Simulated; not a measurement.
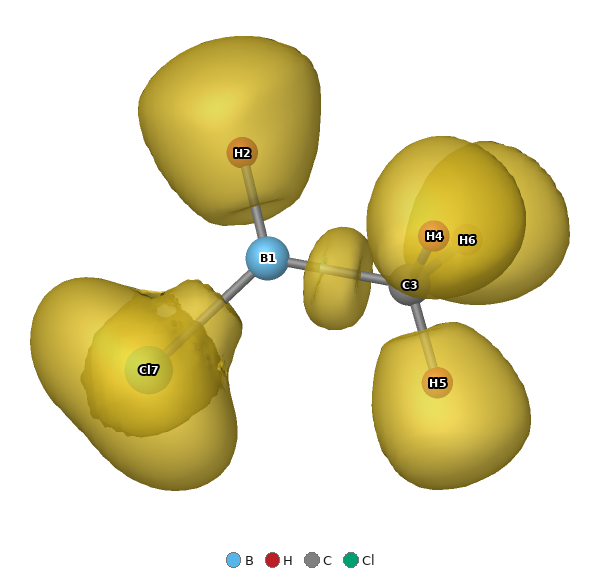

CH₄BCl. Isosurface of the ELF at 0.8 (yellow), seen at a tilt. Core shells and regions of very low density are left out.

Not at a stationary point (largest force 0.9 eV/Å).

Computed with RKS PBE0/6-31G* in the program.

```yaml
atoms:
  - { symbol: B, position_ang: [0.2158, -0.0228, 0.3349] }
  - { symbol: H, position_ang: [0.0281, -0.2526, 1.4809] }
  - { symbol: C, position_ang: [1.7233, 0.0319, -0.1005] }
  - { symbol: H, position_ang: [2.1465, -0.9759, 0.0384] }
  - { symbol: H, position_ang: [1.9294, 0.3508, -1.1258] }
  - { symbol: H, position_ang: [2.2799, 0.6735, 0.5967] }
  - { symbol: Cl, position_ang: [-1.1523, 0.1950, -0.7247] }
```

Identify the bonds, lone pairs and shells in this picture.

Answer. The surface consists of one region between bonded B–C atoms (shared pairs), four regions around hydrogen nuclei and one region on Cl in which the atom's valence shell and bonds are merged.

Values along some short contacts:
C–B (1.57 Å): the ELF peaks at about 1 between the atoms: a covalent bond. B–Cl (1.74 Å): the ELF peaks at about 0.90 between the atoms, as expected for a polar covalent bond.

The PBE0/6-31G* relaxation behind this (7 atoms in its input) took 16 s on one thread of Arm Neoverse V1, with a peak memory of 0.12 GiB. Launch command: `dft run input.yaml --threads 1 --pin off --max-ram 2048MiB --backend cpu --events-out ev --progress --plain --runs-dir out`. The host was shared, and the program was a development build.
